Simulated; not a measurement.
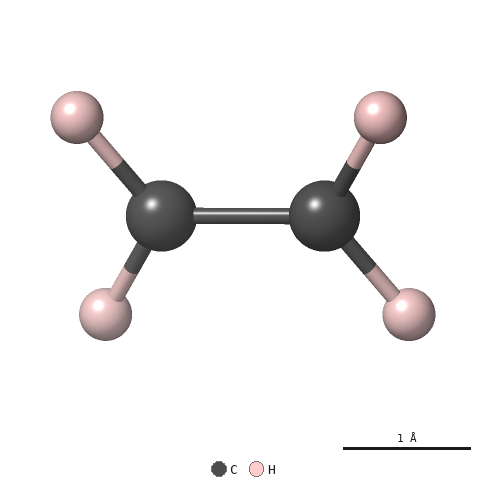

Ball-and-stick drawing of a structure.

The computed structure is the end point of a PBE0-D4/def2-TZVP optimisation.

Which formula does it have?

C₂H₄, 6 atoms: 2 carbon and 4 hydrogen.

Give the symmetry (Schoenflies symbol).

D2h.

Count the bonded pairs by element.

4 C–H, 1 C–C. Sticks follow a distance rule.

The parts below concern this one geometry. Atoms keep their numbers from picture to picture.

## Vibrations

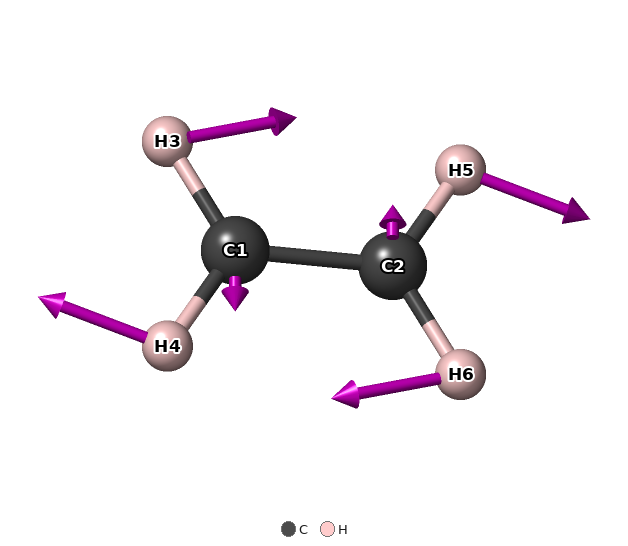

The arrows show one normal mode. Harmonic vibrations computed with RKS PBE0-D4/def2-TZVP at a stationary point of the same level.

What kind of motion is it?

Mostly C–C–H bending.

Estimate its harmonic wavenumber.

1239 cm⁻¹; it is mode 5 of 12 counted from the lowest.

## Electronic properties

Method: RKS PBE0-D4/def2-TZVPP.

Estimate the HOMO–LUMO gap.

8.04 eV.

Give the HOMO energy (Kohn–Sham orbital) at this level.

−7.91 eV.

## Charges

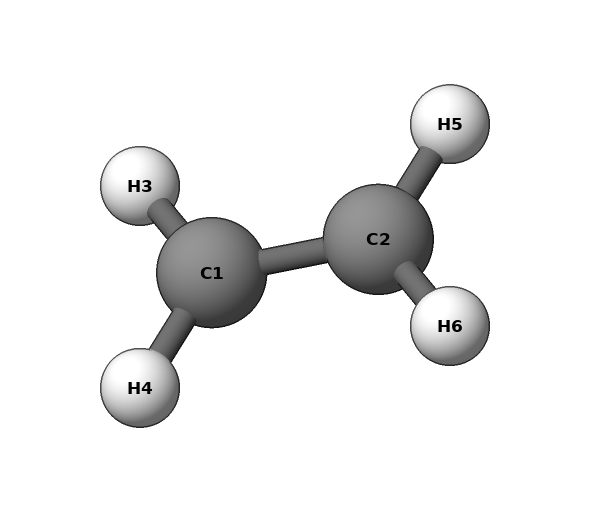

The questions are on Mulliken charges. Level of theory: RKS PBE0-D4/def2-TZVP.

Give the Mulliken charges atom by atom.

| atom | value (e) |
| --- | --- |
| C1 | −0.25 |
| C2 | −0.25 |
| H3 | 0.13 |
| H4 | 0.13 |
| H5 | 0.13 |
| H6 | 0.13 |

Mulliken values depend strongly on the basis set and can even reverse the polarity of a bond.

Wall-clock times with 6 atoms in the input: PBE0-D4/def2-TZVPP, 0.45 s; PBE0-D4/def2-TZVP relaxation, 1.9 s; PBE0-D4/def2-TZVP vibrational analysis, 10 s. They ran on 4 threads (processor not recorded). The times give a sense of scale, and aren't a controlled comparison. The program was a development build.
